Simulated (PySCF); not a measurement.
**Run report: C2H12NSi3, geometry relaxation (part 1 of 2)**

- system: C2H12NSi3, multiplicity 2
- method: PBE0-D3(BJ)/def2-SVP geometry optimisation, gas phase (PySCF 2.14.0)

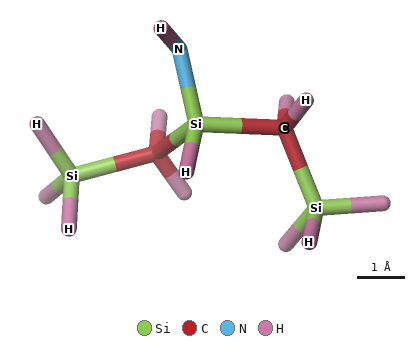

Figure 1. The starting structure (stick view, seen at a tilt). Bond lengths as drawn: C–H 1.07 to 1.10 Å, C–Si 1.86 to 1.95 Å, H–N 1.00 Å, H–Si 1.43 to 1.49 Å and N–Si 1.66 Å.

## Input file
```
{"job": {"xc": "PBE0", "basis": "def2-SVP", "d3": "d3bj", "grid": 2, "kind": "geom", "shake": 0.01}, "charge": 0, "multiplicity": 2}
Si    -0.171665     0.446770    -0.860745
C     -1.020206    -0.671625     0.453617
Si    -2.668366     0.045488     1.069075
C      1.644751    -0.259365    -0.903174
Si     2.655261     0.120851     0.614270
N     -0.842233     0.053929    -2.328582
H     -0.082698     1.829552    -0.308969
H     -0.299129    -0.804847     1.269854
H     -1.176061    -1.630566     0.010569
H     -3.221950    -0.899238     2.055969
H     -2.418882     1.324238     1.759603
H     -3.572424     0.245889    -0.024387
H      2.043601     0.161350    -1.802698
H      1.504314    -1.329311    -1.052337
H      2.084319    -0.492529     1.831373
H      3.995309    -0.420559     0.415558
H      2.768211     1.586256     0.813363
H     -1.240926     0.699358    -2.986446
```

The first line tells a small driver script what to run in PySCF; the rest is the geometry in Å.

Hardware: 1 CPU thread, shared host.

Launch command:
```bash
OMP_NUM_THREADS=1 python <driver script> task.json out
```

## Output
```
step   0  E = -1005.71404409  max force = 0.057867
step   1  E = -1005.72857071  max force = 0.014517
step   2  E = -1005.72989862  max force = 0.006453
step   3  E = -1005.73058146  max force = 0.001954
step   4  E = -1005.73070029  max force = 0.000935
step   5  E = -1005.73075955  max force = 0.000729
step   6  E = -1005.73080912  max force = 0.000981
step   7  E = -1005.73089573  max force = 0.001639
step   8  E = -1005.73098008  max force = 0.001611
step   9  E = -1005.73103709  max force = 0.001187
step  10  E = -1005.73106777  max force = 0.000433
step  11  E = -1005.73108418  max force = 0.000403
step  12  E = -1005.73110254  max force = 0.000658
step  13  E = -1005.73113069  max force = 0.001107
step  14  E = -1005.73116708  max force = 0.001265
step  15  E = -1005.73121226  max force = 0.000989
step  16  E = -1005.73125698  max force = 0.000563
step  17  E = -1005.73127992  max force = 0.000479
step  18  E = -1005.73128854  max force = 0.000296
optimisation converged
```

## Trajectory as extended XYZ (Å, eV, eV/Å), 19 frames, from step=0 to step=18
```
18
Properties=species:S:1:pos:R:3:forces:R:3 step=0 energy=-27366.87308
Si   -0.1717    0.4468   -0.8608    1.8137  -0.9500   2.9756
C    -1.0202   -0.6716    0.4536   -0.2382   1.7879  -0.0970
Si   -2.6684    0.0455    1.0691    1.4954  -0.6897   0.7321
C     1.6447   -0.2594   -0.9032   -1.7621   0.4855   0.5080
Si    2.6553    0.1208    0.6143   -0.1793   0.1874  -0.3265
N    -0.8422    0.0539   -2.3286   -0.6784  -0.8377  -1.5460
H    -0.0827    1.8296   -0.3090   -0.1996   0.3031  -0.2248
H    -0.2991   -0.8048    1.2698    0.0035   0.1122   0.2391
H    -1.1761   -1.6306    0.0106   -0.2322  -1.1164  -0.5958
H    -3.2220   -0.8992    2.0560   -0.3967  -0.1973   0.2513
H    -2.4189    1.3242    1.7596   -0.0009   0.3995   0.1206
H    -3.5724    0.2459   -0.0244   -0.8270   0.1809  -0.9448
H     2.0436    0.1613   -1.8027    0.8842   0.3483  -0.8814
H     1.5043   -1.3293   -1.0523    0.0964  -0.4473  -0.0762
H     2.0843   -0.4925    1.8314   -0.1876  -0.1141   0.2549
H     3.9953   -0.4206    0.4156    0.7225  -0.2497   0.0293
H     2.7682    1.5863    0.8134   -0.0138   0.2237   0.0812
H    -1.2409    0.6994   -2.9865   -0.2999   0.5738  -0.5000
18
Properties=species:S:1:pos:R:3:forces:R:3 step=1 energy=-27367.26837
Si   -0.1197    0.3609   -0.7718    0.2619   0.0817   0.7465
C    -1.0839   -0.6532    0.5027    0.2111   0.0615  -0.1524
Si   -2.7269    0.0426    1.1047    0.2708   0.0022   0.1508
C     1.6610   -0.2542   -0.9474   -0.3326  -0.0038   0.0596
Si    2.7501    0.1367    0.5280    0.0495  -0.0475   0.0174
N    -0.8277    0.0013   -2.3047   -0.4087  -0.1901  -0.6642
H    -0.0872    1.7877   -0.2953   -0.0493   0.0256  -0.1508
H    -0.4024   -0.7910    1.3615   -0.0986  -0.0325   0.0684
H    -1.2562   -1.6454    0.0532    0.0134  -0.0527   0.0263
H    -3.3923   -0.8740    2.0824    0.0191  -0.0365  -0.0338
H    -2.5057    1.3509    1.7935   -0.0123   0.0325  -0.0211
H    -3.6466    0.2575   -0.0398   -0.1379   0.0391  -0.1695
H     2.0984    0.1757   -1.8649    0.0006   0.0093   0.0315
H     1.5775   -1.3440   -1.1012    0.1474  -0.0019  -0.0033
H     2.1830   -0.5065    1.7537   -0.0003   0.0316   0.0428
H     4.1374   -0.3765    0.3379    0.0719  -0.0433  -0.0140
H     2.8323    1.6120    0.7527   -0.0322   0.0056   0.0078
H    -1.2099    0.7242   -2.9194    0.0262   0.1192   0.0580
18
Properties=species:S:1:pos:R:3:forces:R:3 step=2 energy=-27367.30450
Si   -0.1282    0.3582   -0.7682    0.2035   0.0513   0.3310
C    -1.0663   -0.6571    0.5057    0.1311  -0.0378  -0.0386
Si   -2.7062    0.0442    1.0879   -0.0007   0.0117   0.0348
C     1.6468   -0.2595   -0.9350   -0.1831   0.0028   0.0339
Si    2.7507    0.1278    0.5354    0.0401  -0.0221  -0.0035
N    -0.8709    0.0119   -2.3079   -0.2120  -0.1614  -0.3318
H    -0.1055    1.7927   -0.3195   -0.0251   0.0197  -0.0943
H    -0.3996   -0.7890    1.3768   -0.0530  -0.0038   0.0294
H    -1.2335   -1.6558    0.0663    0.0040  -0.0056   0.0186
H    -3.3717   -0.8748    2.0625   -0.0090  -0.0088  -0.0112
H    -2.4972    1.3624    1.7636   -0.0042   0.0042  -0.0202
H    -3.6251    0.2480   -0.0739   -0.0141   0.0147  -0.0121
H     2.0850    0.1717   -1.8508    0.0427   0.0187   0.0105
H     1.5849   -1.3506   -1.0881    0.0699  -0.0047  -0.0128
H     2.1966   -0.5052    1.7737    0.0033   0.0177   0.0061
H     4.1399   -0.3885    0.3322   -0.0130  -0.0130  -0.0097
H     2.8289    1.6042    0.7563   -0.0075   0.0029   0.0067
H    -1.2476    0.7641   -2.8915    0.0270   0.1135   0.0632
18
Properties=species:S:1:pos:R:3:forces:R:3 step=3 energy=-27367.32308
Si   -0.1306    0.3495   -0.7582    0.0432   0.0009   0.0044
C    -1.0522   -0.6640    0.5225    0.0089  -0.0231   0.0445
Si   -2.7047    0.0413    1.0663   -0.0929  -0.0108  -0.0554
C     1.6386   -0.2641   -0.9256   -0.0051  -0.0061  -0.0245
Si    2.7631    0.1193    0.5326    0.0034   0.0117   0.0076
N    -0.9179    0.0218   -2.3018   -0.0257  -0.1005  -0.0309
H    -0.1194    1.7949   -0.3508    0.0054   0.0079  -0.0081
H    -0.4089   -0.7823    1.4123    0.0005   0.0216   0.0006
H    -1.2096   -1.6710    0.0986    0.0019   0.0112  -0.0051
H    -3.3871   -0.8692    2.0373   -0.0062   0.0088   0.0014
H    -2.5148    1.3738    1.7183    0.0075  -0.0039   0.0031
H    -3.6057    0.2281   -0.1183    0.0382  -0.0020   0.0476
H     2.0821    0.1720   -1.8373    0.0269   0.0214   0.0075
H     1.6036   -1.3560   -1.0816   -0.0061  -0.0014  -0.0143
H     2.2302   -0.5058    1.7841   -0.0016  -0.0009  -0.0059
H     4.1458   -0.4048    0.3022   -0.0240   0.0010  -0.0041
H     2.8444    1.5960    0.7538    0.0101  -0.0032  -0.0028
H    -1.2758    0.8254   -2.8289    0.0154   0.0674   0.0344
18
Properties=species:S:1:pos:R:3:forces:R:3 step=4 energy=-27367.32632
Si   -0.1289    0.3453   -0.7510   -0.0128  -0.0097  -0.0378
C    -1.0491   -0.6628    0.5361   -0.0119  -0.0017   0.0405
Si   -2.7133    0.0387    1.0551   -0.0481  -0.0080  -0.0456
C     1.6395   -0.2636   -0.9268    0.0278  -0.0097  -0.0278
Si    2.7712    0.1145    0.5274   -0.0078   0.0035   0.0119
N    -0.9331    0.0207   -2.2922    0.0091  -0.0407   0.0262
H    -0.1199    1.7944   -0.3567    0.0134   0.0018   0.0104
H    -0.4147   -0.7690    1.4336    0.0048   0.0204  -0.0033
H    -1.1987   -1.6739    0.1195    0.0074   0.0026  -0.0048
H    -3.4050   -0.8648    2.0259   -0.0013   0.0052   0.0031
H    -2.5346    1.3782    1.6960    0.0046  -0.0043   0.0087
H    -3.5997    0.2131   -0.1402    0.0221  -0.0023   0.0241
H     2.0841    0.1790   -1.8353    0.0035   0.0179   0.0088
H     1.6105   -1.3550   -1.0888   -0.0136   0.0014  -0.0117
H     2.2451   -0.5127    1.7807   -0.0022  -0.0016  -0.0048
H     4.1490   -0.4141    0.2836   -0.0085   0.0010   0.0006
H     2.8586    1.5901    0.7526    0.0082  -0.0019  -0.0059
H    -1.2802    0.8466   -2.7936    0.0054   0.0261   0.0074
18
Properties=species:S:1:pos:R:3:forces:R:3 step=5 energy=-27367.32793
Si   -0.1268    0.3448   -0.7442   -0.0326  -0.0080  -0.0299
C    -1.0453   -0.6559    0.5512   -0.0090   0.0077   0.0140
Si   -2.7224    0.0364    1.0451    0.0005  -0.0032  -0.0146
C     1.6411   -0.2609   -0.9317    0.0234  -0.0121  -0.0135
Si    2.7768    0.1063    0.5224   -0.0087  -0.0083   0.0067
N    -0.9427    0.0179   -2.2807    0.0115   0.0146   0.0375
H    -0.1159    1.7960   -0.3565    0.0134  -0.0023   0.0102
H    -0.4167   -0.7456    1.4544   -0.0003   0.0144  -0.0008
H    -1.1838   -1.6720    0.1431    0.0119  -0.0061   0.0038
H    -3.4186   -0.8616    2.0175    0.0007  -0.0002   0.0013
H    -2.5589    1.3826    1.6759   -0.0001  -0.0025   0.0069
H    -3.5945    0.1933   -0.1604    0.0004   0.0003  -0.0042
H     2.0845    0.1911   -1.8363   -0.0096   0.0126   0.0074
H     1.6118   -1.3509   -1.1032   -0.0058   0.0030  -0.0108
H     2.2518   -0.5264    1.7731   -0.0016   0.0006  -0.0010
H     4.1507   -0.4269    0.2700    0.0035  -0.0010   0.0039
H     2.8721    1.5802    0.7543    0.0033   0.0006  -0.0048
H    -1.2821    0.8563   -2.7683   -0.0009  -0.0100  -0.0120
18
Properties=species:S:1:pos:R:3:forces:R:3 step=6 energy=-27367.32928
Si   -0.1250    0.3489   -0.7372   -0.0316  -0.0035  -0.0123
C    -1.0388   -0.6429    0.5692   -0.0011   0.0082  -0.0163
Si   -2.7308    0.0335    1.0349    0.0296  -0.0002   0.0124
C     1.6419   -0.2562   -0.9386    0.0053  -0.0124   0.0042
Si    2.7809    0.0926    0.5174   -0.0051  -0.0145  -0.0014
N    -0.9521    0.0162   -2.2668    0.0046   0.0505   0.0349
H    -0.1093    1.8016   -0.3546    0.0102  -0.0041   0.0045
H    -0.4152   -0.7100    1.4776   -0.0060   0.0091   0.0040
H    -1.1609   -1.6662    0.1738    0.0137  -0.0108   0.0132
H    -3.4274   -0.8601    2.0109    0.0010  -0.0040  -0.0017
H    -2.5901    1.3884    1.6530   -0.0032   0.0000   0.0020
H    -3.5887    0.1652   -0.1821   -0.0133   0.0025  -0.0204
H     2.0827    0.2081   -1.8382   -0.0119   0.0073   0.0043
H     1.6092   -1.3438   -1.1237    0.0038   0.0034  -0.0111
H     2.2532   -0.5475    1.7629   -0.0005   0.0026   0.0025
H     4.1511   -0.4463    0.2589    0.0087  -0.0030   0.0045
H     2.8862    1.5641    0.7596   -0.0009   0.0020  -0.0015
H    -1.2858    0.8594   -2.7511   -0.0034  -0.0331  -0.0216
18
Properties=species:S:1:pos:R:3:forces:R:3 step=7 energy=-27367.33164
Si   -0.1222    0.3636   -0.7232   -0.0174   0.0046   0.0118
C    -1.0219   -0.6090    0.6075    0.0100   0.0002  -0.0600
Si   -2.7453    0.0259    1.0144    0.0524   0.0051   0.0448
C     1.6410   -0.2446   -0.9529   -0.0260  -0.0094   0.0295
Si    2.7875    0.0583    0.5075    0.0032  -0.0173  -0.0133
N    -0.9723    0.0161   -2.2365   -0.0072   0.0843   0.0259
H    -0.0946    1.8194   -0.3523    0.0034  -0.0050  -0.0052
H    -0.4104   -0.6225    1.5261   -0.0133   0.0023   0.0117
H    -1.1049   -1.6484    0.2451    0.0140  -0.0129   0.0260
H    -3.4374   -0.8607    2.0000    0.0012  -0.0082  -0.0056
H    -2.6604    1.3998    1.6003   -0.0053   0.0038  -0.0070
H    -3.5748    0.0971   -0.2256   -0.0256   0.0034  -0.0321
H     2.0766    0.2458   -1.8409   -0.0068  -0.0013  -0.0016
H     1.5989   -1.3260   -1.1693    0.0159   0.0029  -0.0108
H     2.2519   -0.5979    1.7408    0.0018   0.0043   0.0065
H     4.1494   -0.4953    0.2373    0.0110  -0.0052   0.0024
H     2.9166    1.5235    0.7750   -0.0067   0.0028   0.0047
H    -1.2967    0.8597   -2.7277   -0.0045  -0.0546  -0.0278
18
Properties=species:S:1:pos:R:3:forces:R:3 step=8 energy=-27367.33393
Si   -0.1199    0.3889   -0.7066    0.0025   0.0106   0.0222
C    -0.9991   -0.5585    0.6547    0.0151  -0.0134  -0.0813
Si   -2.7594    0.0133    0.9905    0.0456   0.0102   0.0538
C     1.6366   -0.2285   -0.9687   -0.0460  -0.0005   0.0410
Si    2.7939    0.0100    0.4952    0.0100  -0.0130  -0.0178
N    -0.9984    0.0206   -2.1977   -0.0133   0.0829   0.0143
H    -0.0765    1.8487   -0.3539   -0.0036  -0.0043  -0.0109
H    -0.4071   -0.4991    1.5837   -0.0161  -0.0017   0.0165
H    -1.0278   -1.6171    0.3421    0.0112  -0.0086   0.0303
H    -3.4397   -0.8657    1.9911    0.0019  -0.0088  -0.0060
H    -2.7517    1.4099    1.5272   -0.0040   0.0057  -0.0132
H    -3.5545    0.0009   -0.2739   -0.0255   0.0014  -0.0262
H     2.0686    0.2929   -1.8404    0.0037  -0.0092  -0.0064
H     1.5813   -1.3003   -1.2257    0.0190   0.0009  -0.0074
H     2.2478   -0.6659    1.7130    0.0037   0.0032   0.0071
H     4.1437   -0.5649    0.2082    0.0078  -0.0043  -0.0025
H     2.9556    1.4651    0.7982   -0.0100   0.0020   0.0093
H    -1.3122    0.8546   -2.7113   -0.0023  -0.0527  -0.0229
18
Properties=species:S:1:pos:R:3:forces:R:3 step=9 energy=-27367.33548
Si   -0.1192    0.4134   -0.6959    0.0145   0.0078   0.0142
C    -0.9816   -0.5150    0.6875    0.0105  -0.0188  -0.0611
Si   -2.7671    0.0017    0.9750    0.0184   0.0072   0.0323
C     1.6306   -0.2149   -0.9781   -0.0381   0.0086   0.0277
Si    2.7969   -0.0305    0.4865    0.0099  -0.0050  -0.0109
N    -1.0173    0.0280   -2.1696   -0.0127   0.0431   0.0057
H    -0.0644    1.8763   -0.3599   -0.0064  -0.0017  -0.0083
H    -0.4084   -0.3958    1.6226   -0.0119  -0.0004   0.0146
H    -0.9655   -1.5863    0.4205    0.0065  -0.0014   0.0193
H    -3.4314   -0.8708    1.9921    0.0024  -0.0042  -0.0021
H    -2.8212    1.4143    1.4654   -0.0004   0.0045  -0.0116
H    -3.5403   -0.0808   -0.3015   -0.0141  -0.0006  -0.0076
H     2.0636    0.3276   -1.8364    0.0116  -0.0120  -0.0065
H     1.5654   -1.2780   -1.2666    0.0098  -0.0015  -0.0012
H     2.2446   -0.7236    1.6917    0.0036  -0.0005   0.0033
H     4.1363   -0.6214    0.1824    0.0020   0.0002  -0.0061
H     2.9833    1.4147    0.8217   -0.0086   0.0001   0.0090
H    -1.3233    0.8457   -2.7119    0.0030  -0.0254  -0.0108
```

The PBE0-D3(BJ)/def2-SVP geometry optimisation behind this (18 atoms in its input) took 5.6 min (wall time) on one thread of Intel Xeon 6975P-C, with a peak memory of 0.95 GiB. The machine was shared, so the time is rough.
